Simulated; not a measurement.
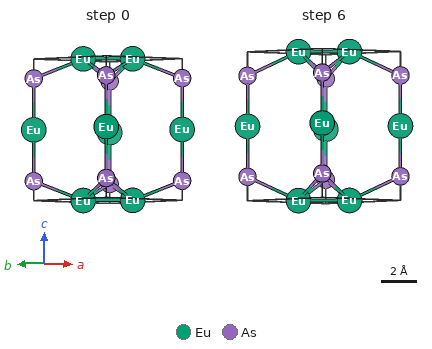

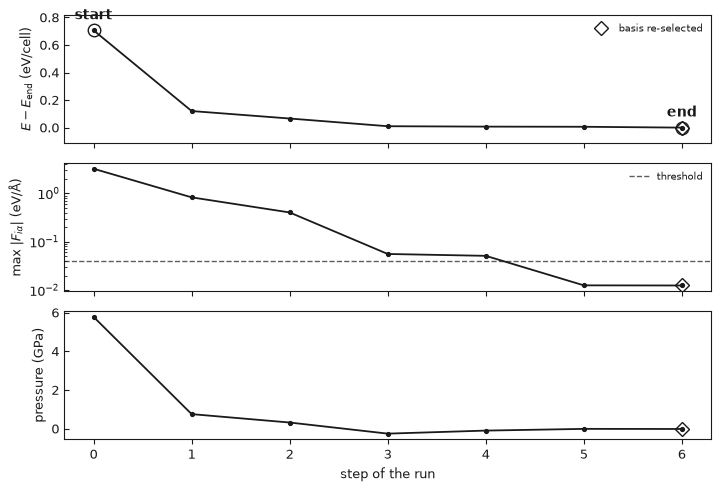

First and last geometry of a relaxation of a crystal of Eu$_{3}$As$_{2}$ (a generated structure, set up in P6/mmm) (coarse preliminary run), with the history of the run. The picture is a ball-and-stick view of the cell of the calculation, seen from a free direction.

Level of theory: DFT PBE, scalar-relativistic, plane waves, PAW. Set-up: plane-wave cutoff 420 eV; k-point mesh 6 × 6 × 2; occupations gaussian; smearing width 0.1 eV; collinear spin; cell and atoms relaxed; force threshold 0.04 eV/Å; at most 70 steps.

### Did the run converge, and what did it change?

It converged. The largest moves relative to the cell, 0.20 Å, are those of As atoms. Eu stays in place. Cell: a = b 4.916 → 5.070 Å (+3.1 %), c 8.144 → 8.563 Å (+5.2 %). Volume +11.8 %. Near-neighbour distances that change, for instance: As–As 2.240 → 2.756 Å, As–Eu 3.051 → 3.235 Å, Eu–Eu 2.838 → 2.927 Å, As–Eu 2.952 → 2.904 Å. The space group stays P6/mmm (No. 191). After 5 accepted moves (6 points after the start) the energy has fallen by 0.707 eV per cell of the calculation. The largest force component goes from 3.2 to 0.012 eV/Å. The pressure goes from 5.78 to −0.01 GPa. At 1 point the geometry stayed and the basis and grid were re-selected for the new cell (energy shift of 6.1 meV per cell of the calculation at most each time).

| step | E − E(0), meV/atom | largest force component, eV/Å | pressure, GPa | volume, Å³/atom | note |
| --- | --- | --- | --- | --- | --- |
| 0 | 0.00 | 3.2230 | 5.78 | 34.092 |  |
| 1 | -117.25 | 0.8265 | 0.75 | 38.025 |  |
| 2 | -128.12 | 0.4027 | 0.32 | 38.294 |  |
| 3 | -139.32 | 0.0559 | -0.25 | 38.501 |  |
| 4 | -139.90 | 0.0512 | -0.10 | 38.303 |  |
| 5 | -140.12 | 0.0126 | -0.01 | 38.125 |  |
| 6 | -141.35 | 0.0125 | -0.01 | 38.125 | same geometry, new basis |

Limits of the set-up: the k-point mesh is coarse for a cell with partly filled bands; 4f states are treated without a Hubbard U.

Cost: the PBE cell relaxation behind this (5 atoms in its input) took 50 s on one thread of AMD EPYC 9R45 (Zen 5), with a peak memory of 0.73 GiB. Launch command: `dft run input.yaml --threads 1 --pin off --max-ram 2560MiB --backend cpu --events-out ev --progress --plain --runs-dir out`. The host was shared, so the time is rough. The program was a development build.
